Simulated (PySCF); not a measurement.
## CH₆OSi: frequency calculation

CH₆OSi, computed with RKS PBE0-D4/def2-TZVP, density fitting (PySCF 2.14.0).

The geometry comes from this level: PBE0-D4/def2-TZVP.

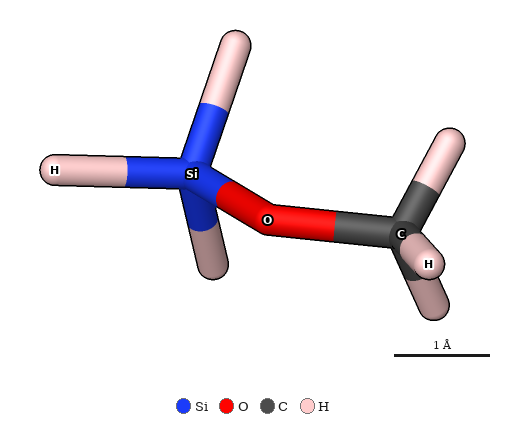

*The input geometry (stick view, seen at a tilt).*

Input file:
```python
import json, numpy as np
from pyscf import gto, scf, dft, mp, cc
EV, BOHR = 27.211386245988, 0.529177210903
mol = gto.M(atom="""
Si -1.063179 -0.537507 0.939145
O 0.132140 0.152123 0.048896
C 0.610528 -0.422529 -1.144364
H -1.291363 0.352923 2.099756
H -2.311565 -0.672908 0.136439
H -0.665083 -1.897595 1.400344
H 1.392498 0.223780 -1.546009
H 1.038213 -1.416717 -0.968733
H -0.184302 -0.512709 -1.894276
""", basis="def2-tzvp", charge=0, spin=0, max_memory=8670, verbose=0)
def mean_field(mol, dm=None):
    mf = dft.RKS(mol, xc="pbe0").density_fit()
    mf.conv_tol = 1e-9; mf.grids.level = 4
    mf.kernel(dm0=dm)
    if not mf.converged: mf = mf.newton().run(mf.mo_coeff, mf.mo_occ)
    assert mf.converged
    return mf
def d4(mol):
    from pyscf.dispersion.dftd4 import DFTD4Dispersion
    real = gto.M(atom=[(mol.atom_pure_symbol(i), mol.atom_coord(i)) for i in range(9)], unit='B', charge=mol.charge, spin=None, basis='def2-svp', verbose=0)
    r = DFTD4Dispersion(real, xc="pbe0", atm=True).get_dispersion(grad=True); return r["energy"], r["gradient"]
def energy_and_gradient(mol, dm=None):
    mf = mean_field(mol, dm); e, g = d4(mol)
    return mf, (mf.e_tot + e) * EV, (mf.nuc_grad_method().kernel()[:9] + g) * EV / BOHR
out = {}
from pyscf.hessian import thermo
mf = mean_field(mol); n = mol.natm; h = mf.Hessian().kernel(); x0 = mol.atom_coords()
for i in range(n):
    for a in range(3):
        g = []
        for s in (1, -1):
            x = x0.copy(); x[i, a] += s * 0.005; g.append(d4(mol.set_geom_(x, unit='B', inplace=False))[1])
        h[i, :, a, :] += (g[0] - g[1]) / 0.01
for i in range(n): h[i, i] -= h[i].sum(0)  # translational sum rule: the analytic Hessian lacks the grid's response
w = thermo.harmonic_analysis(mol, h, imaginary_freq=False)['freq_wavenumber']; r = w[w > 0] * 1.239842e-4; T = [298.15, 498.15, 698.15, 898.15]
print("Vibrations: " + " ".join(f"{a:.2f}" for a in w) + f" cm⁻¹, zero-point energy {r.sum() / 2:.6f} eV")
A = [r.sum() / 2 + 8.617333e-5 * t * np.log(1 - np.exp(-r / 8.617333e-5 / t)).sum() for t in T]
out.update(energy=(mf.e_tot + d4(mol)[0]) * EV, converged=True, hessian=(h.transpose(0, 2, 1, 3).reshape(3 * n, -1) * EV / BOHR**2).round(5).tolist(), temperatures=T, free_energy=A)
out['s2'] = mf.spin_square()[0]; out['nelec'] = mol.nelec
print(f"Total energy {out['energy']:.6f} eV, <S^2> {out['s2']:.4f}")
json.dump(out, open("out.json", "w"), default=float)
```

Launched with:
```bash
OMP_NUM_THREADS=4 python run.py
```

The program's output:
```
Vibrations: 98.14 129.83 215.19 714.66 722.92 787.00 939.37 954.90 977.81 1154.36 1182.40 1216.26 1481.78 1495.08 1497.62 2200.02 2204.91 2258.07 3010.50 3069.98 3122.31 cm⁻¹, zero-point energy 1.824620 eV
Total energy -11054.652160 eV, <S^2> 0.0000
```

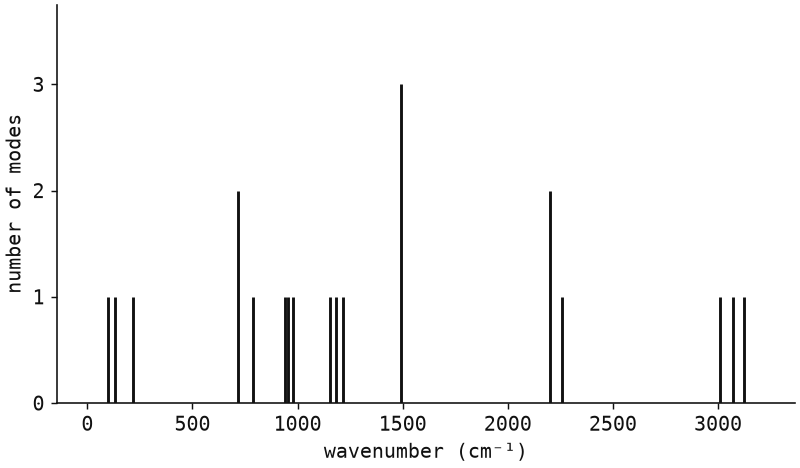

*Harmonic vibrational wavenumbers from the force constants; neighbouring modes closer than 14 cm⁻¹ are counted in one stick.*

21 modes from 98 to 3122 cm⁻¹, none imaginary.

Key numbers:

| quantity | value |
| --- | --- |
| outcome | converged |
| total energy | −11054.6522 eV |
| hardware | 4 threads of Arm Neoverse V1, 23 GiB of memory available, shared host |
| wall time | 2.9 min (CPU time 10 min) |
| peak memory | 1.8 GiB |
